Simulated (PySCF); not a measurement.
**Ge: atomic calculation**

- system: Ge, configuration 1s2 2s2 2p6 3s2 3p6 3d10 4s1 4p3, multiplicity 3.
- method: unrestricted LDA, aug-cc-pVTZ-PP with ECP10, scalar-relativistic core potential (PySCF)

## Input file
```python
from pyscf import gto, scf, dft, mp, cc
mol = gto.M(atom="Ge 0 0 0", charge=0, spin=2, symmetry="D2h",
            basis="aug-cc-pVTZ-PP",
            ecp="aug-cc-pVTZ-PP")
mf = dft.UKS(mol, xc="LDA,VWN")
mf.irrep_nelec = {'Ag': (3, 4), 'B1g': (1, 1), 'B2g': (1, 1), 'B3g': (1, 1), 'B1u': (2, 1), 'B2u': (2, 1), 'B3u': (2, 1)}
mf.kernel()
```

The script is an equivalent of what the driver set up; the driver started from orbitals of its own, so the log can be shorter than this script's would be, and it computed the properties (radii, ⟨L²⟩, response) afterwards. It held the occupations shell by shell, which the script's counts by irreducible representation don't always enforce.

Hardware: 1 CPU thread, shared host.

## Output (extracts)
```
damping factor = 0
level_shift factor = 0
DIIS = <class 'pyscf.scf.diis.CDIIS'>
diis_start_cycle = 1
diis_space = 10
diis_damp = 0
SCF conv_tol = 1e-09
SCF conv_tol_grad = None
number electrons alpha = 12  beta = 10
XC functionals = LDA,VWN
    P. A. M. Dirac.,  Math. Proc. Cambridge Philos. Soc. 26, 376 (1930)
    F. Bloch.,  Z. Phys. 57, 545 (1929)
    S. H. Vosko, L. Wilk, and M. Nusair.,  Can. J. Phys. 58, 1200 (1980)
cycle= 1 E= -293.757204981625  delta_E= -0.0142  |g|= 0.165  |ddm|= 0.491
cycle= 2 E= -293.758982288966  delta_E= -0.00178  |g|= 0.137  |ddm|= 0.274
cycle= 3 E= -293.763034039624  delta_E= -0.00405  |g|= 0.0101  |ddm|= 0.125
cycle= 4 E= -293.763097200383  delta_E= -6.32e-05  |g|= 0.000122  |ddm|= 0.0267
cycle= 5 E= -293.763097203729  delta_E= -3.35e-09  |g|= 2.11e-06  |ddm|= 0.000199
cycle= 6 E= -293.763097203731  delta_E= -1.93e-12  |g|= 2.57e-07  |ddm|= 7.49e-06
converged SCF energy = -293.763097203731  <S^2> = 3.0001199  2S+1 = 3.6056178
```

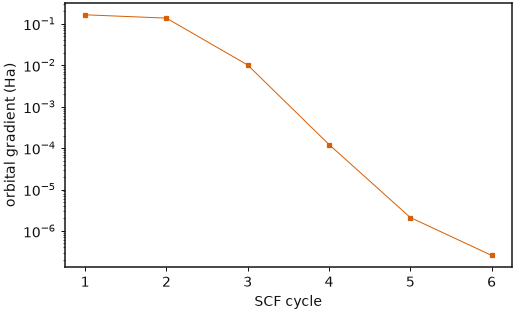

Convergence: orbital gradient against the SCF cycle. The residual falls at every step. It goes from 0.17 to 2.6×10⁻⁷ in 6 steps.

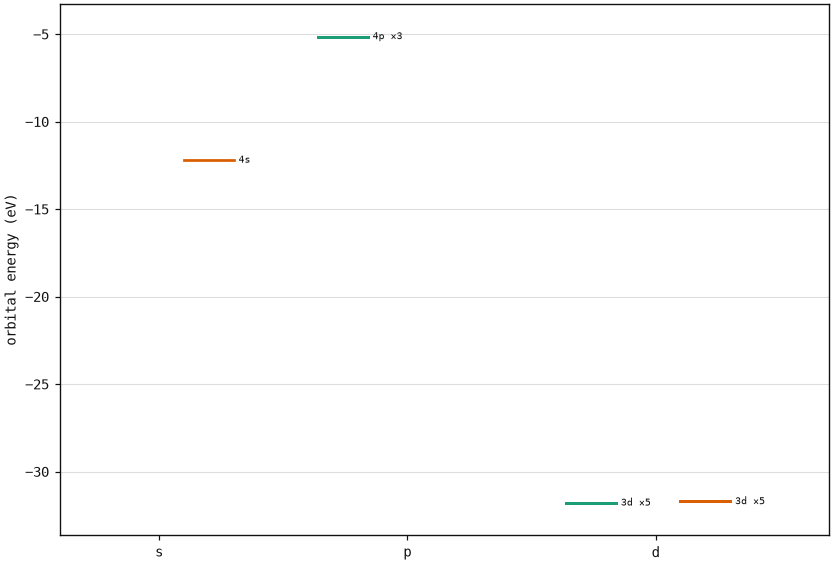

Orbital energies of the mean field, from the top down to −31.8 eV, by angular momentum, α spin at the left of each column and β at the right; ×n counts the orbitals under one label. Empty levels that the record names by l alone aren't drawn. The highest filled orbital is 4p α at −5.14 eV, the lowest empty one s α at −13.3 eV.

## Key numbers

- outcome: converged
- total energy (valence electrons, under a core potential): −293.763097 hartree
- ⟨S²⟩: 3.000
- SCF iterations: 6

## Remarks

The driver held the occupations shell by shell, and empty s levels lie below the filled 4p. This is not the ground configuration of the species. ⟨S²⟩ is 3.00 where a pure state of this multiplicity has 2.00, so the determinant is spin-contaminated.
